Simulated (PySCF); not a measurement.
System: C₆H₁₁PSi, SMILES Cc1cc([SiH3])c(C)[pH]1.

Vertical TDDFT excitations, CAM-B3LYP/def2-SVPD (IEF-PCM benzene) with PySCF 2.14.0, at a PBE0-D3(BJ)/def2-SVP geometry (no frequency check).

Predict the low-lying singlet excitations and the spectrum.

The lowest singlet lies at 4.29 eV (289 nm, f = 0.091); the brightest of the first 6 is S2 at 4.92 eV (252 nm), f = 0.151, mainly HOMO−1 → LUMO (94 %). No singlet lies below 3.1 eV (beyond 400 nm), so at this level no vertical transition falls in the visible.


```tsv
state	E (eV)	λ (nm)	f	main character
S1	4.29	289	0.091	HOMO → LUMO (97 %)
S2	4.92	252	0.151	HOMO−1 → LUMO (94 %)
S3	5.84	212	0.001	HOMO → LUMO+2 (60 %)
S4	5.87	211	0.011	HOMO → LUMO+1 (61 %)
S5	6.13	202	0.024	HOMO−2 → LUMO (77 %)
S6	6.48	191	0.082	HOMO−1 → LUMO+2 (64 %)
```

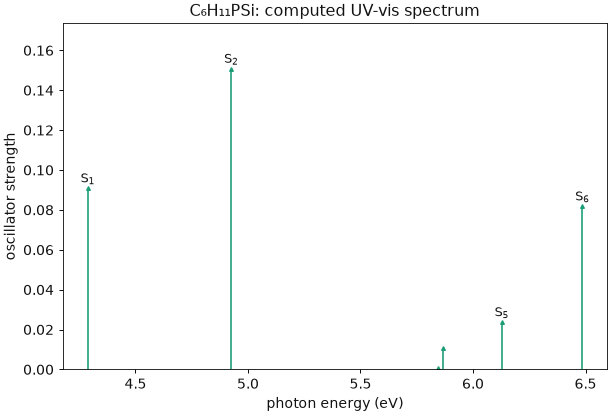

Only the first 6 singlet excitations are included.

Known limits of this run: core orbitals are frozen in the response.

Timing: the TDDFT CAM-B3LYP/def2-SVPD run behind this (19 atoms in its input) took 61 s (wall time) on one thread of Arm Neoverse V2, with a peak memory of 1.4 GiB. The host was shared with other jobs.
